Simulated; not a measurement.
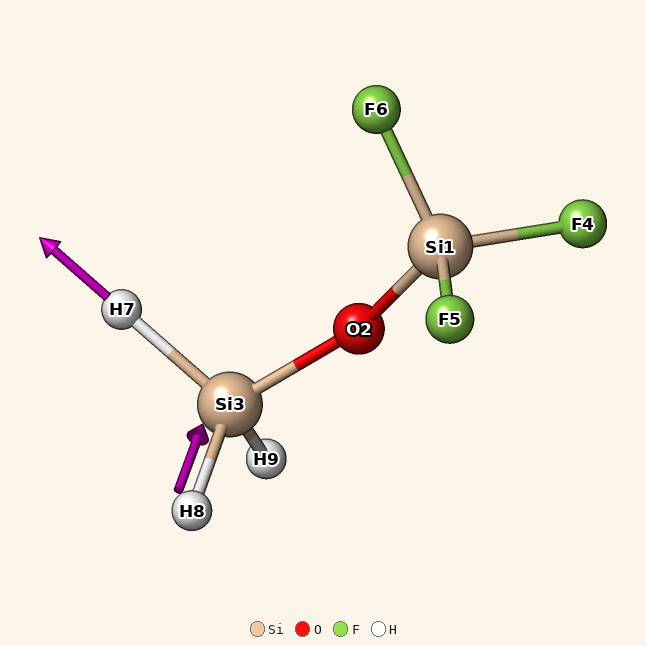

The arrows show one normal mode. Harmonic vibrations computed with RKS PBE0-D4/def2-TZVP at a stationary point of the same level.

What kind of motion is it?

Mostly out-of-phase stretching of 2 Si–H bonds.

Estimate its harmonic wavenumber.

2251 cm⁻¹; it is mode 20 of 21 counted from the lowest.

The PBE0-D4/def2-TZVP vibrational analysis behind this (9 atoms in its input) took 63 s (wall time) on one NVIDIA H100 GPU, with 4 threads of AMD EPYC 7R13. The host and GPU were shared with other jobs. The program was a development build.
